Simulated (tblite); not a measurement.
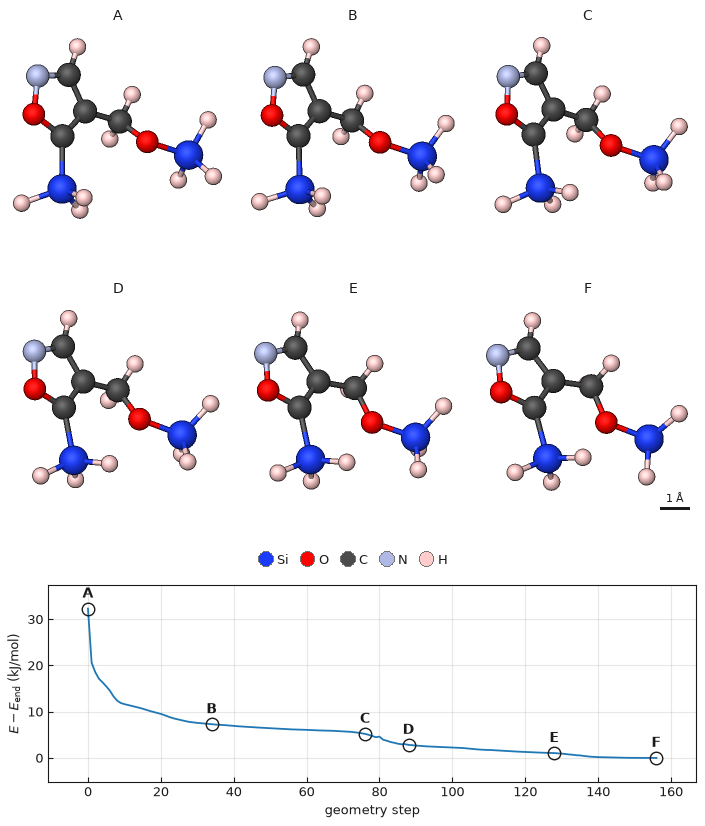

Frames of a relaxation of C₄H₉NO₂Si₂, marked on the history of the run. A ball-and-stick model, seen at a tilt.

All numbers below come from GFN2-xTB geometry optimisation, gas phase (tblite 0.8.0). 

**Describe the path.**

The energy falls by 32.3 kJ/mol in 156 geometry steps. The largest move after the best rigid fit is that of an H atom, 1.61 Å. By element the largest moves are H 1.61 Å, O 0.57 Å, Si 0.56 Å, N 0.53 Å, C 0.43 Å. Among the contacts that change: O–Si 1.677 → 1.627 Å, C–O 1.376 → 1.341 Å, H–Si 1.482 → 1.452 Å, C–N 1.332 → 1.304 Å. Bond angles that change, for instance: O–Si–H 109.6° → 99.1°, Si–O–C 118.0° → 126.7°, C–Si–H 110.7° → 105.2°. Among other motions, torsion angles change about C–C by about 50°, C–Si by about 30°. The run took 1.3 s on 1 thread of Arm Neoverse V1 (shared host). From step 0 to 34: an H atom moves most (0.51 Å), energy −25.0 kJ/mol. From step 34 to 76: an H atom moves most (0.52 Å), energy −2.08 kJ/mol. From step 76 to 88: an H atom moves most (0.44 Å), energy −2.40 kJ/mol. From step 88 to 128: H atoms move most (0.40 Å), energy −1.76 kJ/mol. From step 128 to 156: an H atom moves most (0.49 Å), energy −1.05 kJ/mol.

| step | E − E(0), kJ/mol |
| --- | --- |
| 0 | 0.00 |
| 1 | -11.69 |
| 2 | -13.73 |
| 3 | -15.15 |
| 4 | -15.94 |
| 5 | -16.79 |
| 6 | -17.73 |
| 7 | -18.97 |
| 8 | -19.90 |
| 9 | -20.41 |
| 10 | -20.65 |
| 18 | -22.35 |
| 25 | -24.01 |
| 33 | -24.93 |
| 41 | -25.43 |
| 48 | -25.77 |
| 56 | -26.12 |
| 64 | -26.35 |
| 71 | -26.58 |
| 79 | -27.81 |
| 87 | -29.31 |
| 95 | -29.86 |
| 102 | -30.11 |
| 110 | -30.57 |
| 118 | -30.93 |
| 125 | -31.16 |
| 133 | -31.60 |
| 141 | -32.13 |
| 148 | -32.26 |
| 156 | -32.29 |
